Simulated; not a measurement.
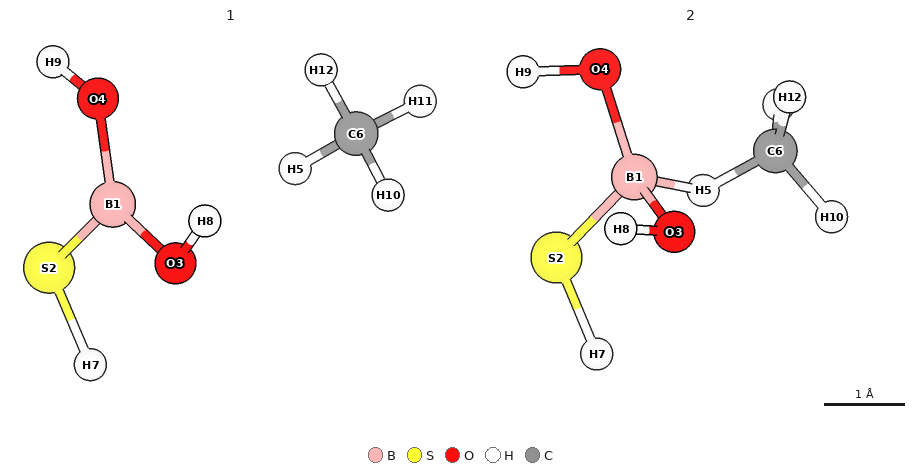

Two geometries of CH₇BO₂S (started from a transition state, displaced along its imaginary mode), drawn at one scale. One is the start of a relaxation, the other its converged end. Style: ball-and-stick. Shown at a tilt.

Level of theory: RKS PBE0-D4/def2-TZVP. Settings: force threshold 0.005 eV/Å; at most 200 steps.

Question: Which one is relaxed?

Answer: Structure 1 is the relaxed one. The largest move after the best rigid fit is that of H11, 1.27 Å. By element the largest moves are H 1.27 Å, B 0.91 Å, O 0.82 Å, S 0.66 Å, C 0.64 Å. Some distances before and after: B1–H5 1.452 → 3.191 Å, B1–C6 2.004 → 3.532 Å, S2–H5 2.030 → 3.405 Å, B1–S2 1.945 → 1.827 Å. Bonds break, among them: B1–H5 (1.45 → 3.19 Å). Among the angles between lasting bonds that change: H5–C6–H12 128.1° → 109.4°, H5–C6–H11 94.2° → 109.6°, B1–O4–H9 105.6° → 115.0°. The energy falls by 197.0 kJ/mol in 28 accepted moves (31 points after the start). Largest force component: 3 eV/Å at the start, 0.0048 eV/Å at the end. The line search rejected the trial steps at points 8, 12, 28 of the run, counted from 0. The forces were under the threshold at step 26 (counted from 0), but the run went on from there. Cost: 51 s on 8 threads of Arm Neoverse V2, with other jobs on the host.
